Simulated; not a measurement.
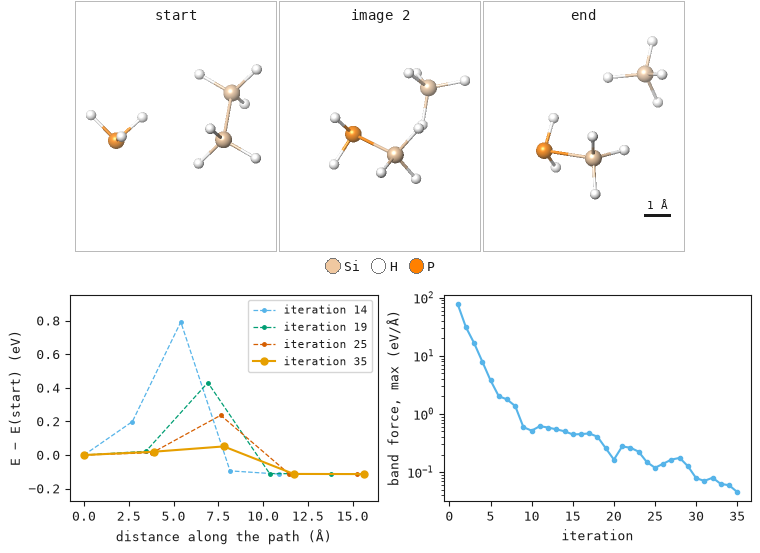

A search for the minimum-energy path of Si2PH9, made up at the start of Si₂H₆ and PH₃ by the nudged elastic band. Images are numbered from 0 (start) to 4 (end). The plot follows the band through its iterations. Style: ball-and-stick. Shown from a free direction.

Level of theory: RKS PBE/6-31G*. Set-up: 3 movable images; no climbing image; force threshold 0.05 eV/Å; iteration limit 60; starting path through a guess of the saddle point.

How did the profile develop, and is the result final?

The run is converged, with reservations. The band converged in 35 iterations. The largest component of the band force went from 78 to 0.045 eV/Å. No image climbed, so unless symmetry puts the highest image on the saddle point, the true maximum along this path can be higher. So few images resolve the path coarsely. The first iteration put the highest image at 26.150 eV. The highest point, image 2, lies 0.051 eV above the start and 0.165 eV above the end; the end is at −0.113 eV relative to the start.

Limits of the set-up: the start holds two separate molecules, 2.9 Å apart at their closest, whose relative position is a soft coordinate and is computed without a dispersion correction.

The run took 4.3 min on 1 thread of Arm Neoverse V2, with other jobs on the host, peak memory 0.13 GiB.
